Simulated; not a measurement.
Frequency calculation of SnO

- system: SnO (tin(ii) oxide), SMILES [O]=[Sn]
- method: CCSD(T)/def2-TZVP, RHF, core potentials def2-TZVP

The run did not end well. The geometry was optimised with CCSD(T)/def2-TZVP.

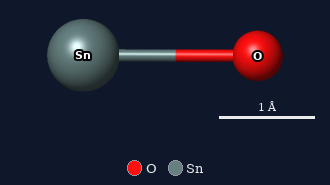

*The structure as given in the input (ball-and-stick view, seen on its broad side). Sticks mark near contacts.*

### The input
```yaml
basis:
  gaussian:
    orbitals: def2-TZVP
crystal:
  periodic: [false, false, false]
  atoms:
    - {symbol: O, position_ang: [0.000000, 0.000000, -0.016930]}
    - {symbol: Sn, position_ang: [-0.000000, -0.000000, 1.820510]}
correlation:
  method: ccsd_t
accuracy: high
scf:
  omitted_lower_state_checks: [cluster_reference]
phonons:
  temperatures: {t_min: 298.15, t_max: 298.15, t_step: 1}
```

Command:
```bash
dft run input.yaml --threads 1 --pin off --max-ram 3480MiB --events-out events.jsonl --progress --plain --runs-dir runs
```

### The program's output
```
Functional definition: HF
  name "HF"
  exchange = exact_x
  correlation = 0
these checks for a lower state are left out or cut short: cluster_reference
1396 factors; integrals over basis functions are off by at most 2.1e-9 eV
mean field evaluation 1: about -7835.5087 eV, gradient 5.8e1 eV
mean field evaluation 2: about -7835.5108 eV, gradient 5.8e1 eV
mean field evaluation 4: about -7842.6577 eV, gradient 6.0e0 eV
mean field evaluation 8: about -7842.7917 eV, gradient 1.8e-1 eV
mean field -7842.79203696 eV, -288.2172913229 hartree, gradient 1.4e-8 eV, S^2 0.000000; 0 other end points of the search recorded, 0 dependent functions left out; unrestricted orbitals would lower it
5 core orbitals not correlated: weight in the atoms' cores, before any rotation towards them, 1.000 or more for the frozen orbitals, at most 0.000 for the correlated occupied ones
reference -7842.79203696 eV, -288.2172913229 hartree; 10, 10 occupied and 66, 66 virtual orbitals, 1396 factors
second order -15.47376401 eV of doubles, -0.00000000 eV of singles
cycle   1  -13.80430361 eV  change     1.7e0 eV  update   2.3e-1
cycle   2  -14.53362586 eV  change   -7.3e-1 eV  update   1.7e-1
cycle   3  -14.73794996 eV  change   -2.0e-1 eV  update   5.2e-2
cycle   4  -14.72670350 eV  change    1.1e-2 eV  update   2.6e-2
cycle   5  -14.71835778 eV  change    8.3e-3 eV  update   7.0e-3
cycle   6  -14.72269260 eV  change   -4.3e-3 eV  update   3.1e-3
cycle   7  -14.72137362 eV  change    1.3e-3 eV  update   1.2e-3
cycle   8  -14.72075965 eV  change    6.1e-4 eV  update   4.0e-4
cycle   9  -14.72096109 eV  change   -2.0e-4 eV  update   1.8e-4
cycle  10  -14.72097664 eV  change   -1.6e-5 eV  update   5.7e-5
cycle  11  -14.72091471 eV  change    6.2e-5 eV  update   2.5e-5
cycle  12  -14.72092503 eV  change   -1.0e-5 eV  update   8.4e-6
cycle  13  -14.72093872 eV  change   -1.4e-5 eV  update   2.0e-6
cycle  14  -14.72093761 eV  change    1.1e-6 eV  update   6.9e-7
cycle  15  -14.72093872 eV  change   -1.1e-6 eV  update   3.2e-7
cycle  16  -14.72093929 eV  change   -5.7e-7 eV  update   1.1e-7
cycle  17  -14.72093885 eV  change    4.4e-7 eV  update   2.1e-7
cycle  18  -14.72093904 eV  change   -2.0e-7 eV  update   1.2e-7
cycle  19  -14.72093888 eV  change    1.6e-7 eV  update   4.6e-8
cycle  20  -14.72093886 eV  change    2.2e-8 eV  update   1.6e-8
cycle  21  -14.72093886 eV  change   -3.4e-9 eV  update   1.1e-8
cycle  22  -14.72093886 eV  change    1.7e-9 eV  update   6.1e-9
cycle  23  -14.72093886 eV  change   2.1e-10 eV  update   3.2e-9
cycle  24  -14.72093886 eV  change   -2.8e-9 eV  update  9.9e-10
cycle  25  -14.72093886 eV  change   5.6e-10 eV  update  3.5e-10
perturbative correction -0.75318213 eV, -0.0276789326 hartree
the calculation of the forces begins
mean field evaluation 16: about -7842.7898 eV, gradient 5.1e-2 eV
these checks for a lower state are left out or cut short: starts, cluster_reference, orbital_swaps, neighbouring_geometries, increment
1396 factors; integrals over basis functions are off by at most 2.1e-9 eV
mean field -7842.79203312 eV, -288.2172911817 hartree, gradient 1.6e-8 eV, S^2 0.000000; 0 other end points of the search recorded, 0 dependent functions left out
[... from here on the field's lines of each further geometry are left out, up to the last ...]
5 core orbitals not correlated: weight in the atoms' cores, before any rotation towards them, 1.000 or more for the frozen orbitals, at most 0.000 for the correlated occupied ones
reference -7842.79203312 eV, -288.2172911817 hartree; 10, 10 occupied and 66, 66 virtual orbitals, 1396 factors
second order -15.47376829 eV of doubles, -0.00000000 eV of singles
cycle   1  -13.80430338 eV  change     1.7e0 eV  update   2.3e-1
cycle   2  -14.53362785 eV  change   -7.3e-1 eV  update   1.7e-1
cycle   3  -14.73795238 eV  change   -2.0e-1 eV  update   5.2e-2
cycle   4  -14.72670588 eV  change    1.1e-2 eV  update   2.6e-2
cycle   5  -14.71836034 eV  change    8.3e-3 eV  update   7.0e-3
cycle   6  -14.72269530 eV  change   -4.3e-3 eV  update   3.1e-3
cycle   7  -14.72137605 eV  change    1.3e-3 eV  update   1.2e-3
cycle   8  -14.72076221 eV  change    6.1e-4 eV  update   4.0e-4
cycle   9  -14.72096360 eV  change   -2.0e-4 eV  update   1.8e-4
cycle  10  -14.72097905 eV  change   -1.5e-5 eV  update   5.7e-5
cycle  11  -14.72091735 eV  change    6.2e-5 eV  update   2.5e-5
cycle  12  -14.72092754 eV  change   -1.0e-5 eV  update   8.4e-6
cycle  13  -14.72094097 eV  change   -1.3e-5 eV  update   2.0e-6
cycle  14  -14.72094003 eV  change    9.5e-7 eV  update   6.8e-7
cycle  15  -14.72094115 eV  change   -1.1e-6 eV  update   3.2e-7
cycle  16  -14.72094166 eV  change   -5.1e-7 eV  update   1.0e-7
cycle  17  -14.72094139 eV  change    2.6e-7 eV  update   2.1e-7
cycle  18  -14.72094151 eV  change   -1.2e-7 eV  update   1.1e-7
cycle  19  -14.72094136 eV  change    1.5e-7 eV  update   4.7e-8
cycle  20  -14.72094135 eV  change    1.5e-8 eV  update   1.5e-8
cycle  21  -14.72094135 eV  change   6.1e-10 eV  update   9.2e-9
cycle  22  -14.72094134 eV  change    3.5e-9 eV  update   5.4e-9
cycle  23  -14.72094134 eV  change   -1.5e-9 eV  update   3.1e-9
cycle  24  -14.72094135 eV  change   -1.8e-9 eV  update   1.1e-9
perturbative correction -0.75318349 eV, -0.0276789826 hartree
the calculation of the forces begins
these checks for a lower state are left out or cut short: starts, cluster_reference, orbital_swaps, neighbouring_geometries, increment
1396 factors; integrals over basis functions are off by at most 2.1e-9 eV
mean field -7842.78627161 eV, -288.2170794503 hartree, gradient 2.2e-8 eV, S^2 0.000000; 0 other end points of the search recorded, 0 dependent functions left out; unrestricted orbitals would lower it
5 core orbitals not correlated: weight in the atoms' cores, before any rotation towards them, 1.000 or more for the frozen orbitals, at most 0.000 for the correlated occupied ones
reference -7842.78627161 eV, -288.2170794503 hartree; 10, 10 occupied and 66, 66 virtual orbitals, 1396 factors
second order -15.48006044 eV of doubles, -0.00000000 eV of singles
cycle   1  -13.80399267 eV  change     1.7e0 eV  update   2.4e-1
cycle   2  -14.53654406 eV  change   -7.3e-1 eV  update   1.7e-1
cycle   3  -14.74152713 eV  change   -2.0e-1 eV  update   5.2e-2
cycle   4  -14.73040071 eV  change    1.1e-2 eV  update   2.6e-2
cycle   5  -14.72198707 eV  change    8.4e-3 eV  update   7.0e-3
cycle   6  -14.72636541 eV  change   -4.4e-3 eV  update   3.2e-3
cycle   7  -14.72503383 eV  change    1.3e-3 eV  update   1.2e-3
cycle   8  -14.72440909 eV  change    6.2e-4 eV  update   4.0e-4
cycle   9  -14.72461369 eV  change   -2.0e-4 eV  update   1.8e-4
cycle  10  -14.72463048 eV  change   -1.7e-5 eV  update   5.7e-5
cycle  11  -14.72456789 eV  change    6.3e-5 eV  update   2.5e-5
cycle  12  -14.72457843 eV  change   -1.1e-5 eV  update   8.5e-6
cycle  13  -14.72459227 eV  change   -1.4e-5 eV  update   2.1e-6
cycle  14  -14.72459103 eV  change    1.2e-6 eV  update   7.1e-7
cycle  15  -14.72459211 eV  change   -1.1e-6 eV  update   3.5e-7
cycle  16  -14.72459267 eV  change   -5.6e-7 eV  update   1.2e-7
cycle  17  -14.72459258 eV  change    8.6e-8 eV  update   4.1e-8
cycle  18  -14.72459246 eV  change    1.2e-7 eV  update   2.2e-7
cycle  19  -14.72459241 eV  change    5.1e-8 eV  update   8.1e-8
cycle  20  -14.72459239 eV  change    1.9e-8 eV  update   5.5e-8
cycle  21  -14.72459238 eV  change    1.3e-8 eV  update   1.4e-8
cycle  22  -14.72459238 eV  change  -4.2e-10 eV  update   5.6e-9
cycle  23  -14.72459238 eV  change   -2.3e-9 eV  update   2.4e-9
cycle  24  -14.72459238 eV  change   2.9e-10 eV  update   1.6e-9
perturbative correction -0.75518800 eV, -0.0277526470 hartree
the calculation of the forces begins
```

### Outcome

- outcome: stopped at the time limit
- hardware: 1 thread of Arm Neoverse V1, 24 GiB of memory available, shared host
- wall time: 12 min
- peak memory: 0.57 GiB

### Diagnosis

The run was cut off by its time limit, so the output is incomplete.
